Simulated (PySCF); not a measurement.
## Electronic structure of C6H8NSi (doublet) in real space

```csv
atom,x (Å),y (Å),z (Å)
C,3.1164,-0.7509,-0.4087
C,2.5296,0.2758,0.1945
C,1.0935,0.4153,0.2604
N,0.4879,1.3983,0.8372
C,-0.9395,1.2051,0.7054
C,-1.1247,-0.0802,-0.0627
Si,-2.7723,-0.8308,-0.5313
C,0.1227,-0.5017,-0.2976
H,4.1871,-0.8522,-0.4566
H,2.5303,-1.5261,-0.8763
H,3.0963,1.0640,0.6694
H,-1.3872,1.1598,1.7010
H,-1.3697,2.0638,0.1847
H,-2.8867,-2.1611,0.0686
H,-2.8678,-0.9189,-1.9894
H,-3.8235,0.0485,-0.0102
```

Geometry: GFN2-xTB.

The calculation used UKS B3LYP, pcH-1 on C H N Si, non-relativistic, mean-field spin-orbit, GIAO in PySCF.

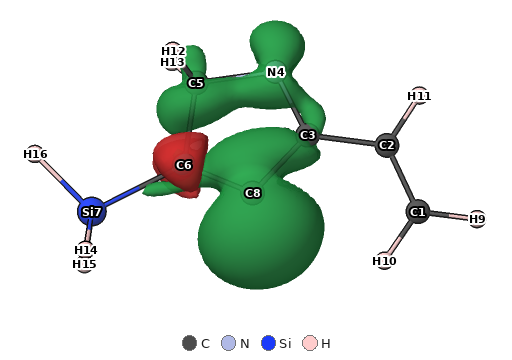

Figure 1. Isosurfaces of the spin density at +0.015 (green) and −0.015 e/Å³ (red), seen across its widest extent.

Question: Where is the unpaired spin?

Answer: The unpaired spin (1 electron) lies mostly on C8 (about 0.8), in electrons by Hirshfeld's partition.

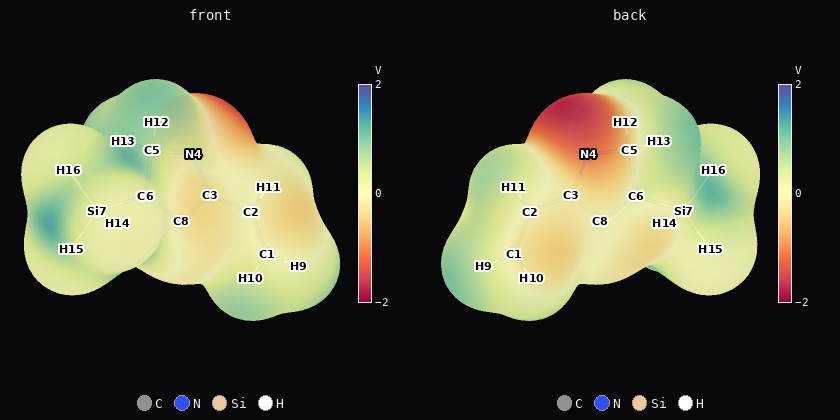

Figure 2. The electrostatic potential painted on the density surface at 0.002 e/bohr³, seen from the front and from behind; the colour scale runs from red (negative) to blue (positive).

Question: Which sites attract a positive test charge, and which a negative one?

Answer: A positive charge is drawn to the negative regions and a negative charge to the positive ones. The most negative region (about −1.8 V) lies over N4, the most positive (about +1.3 V) over Si7. N4 is a likely acceptor of a hydrogen bond.

The PySCF run behind this (16 atoms in its input) took 79 s on one thread of Intel Xeon Platinum 8581C, with a peak memory of 0.97 GiB. The host was shared, so the time is rough.
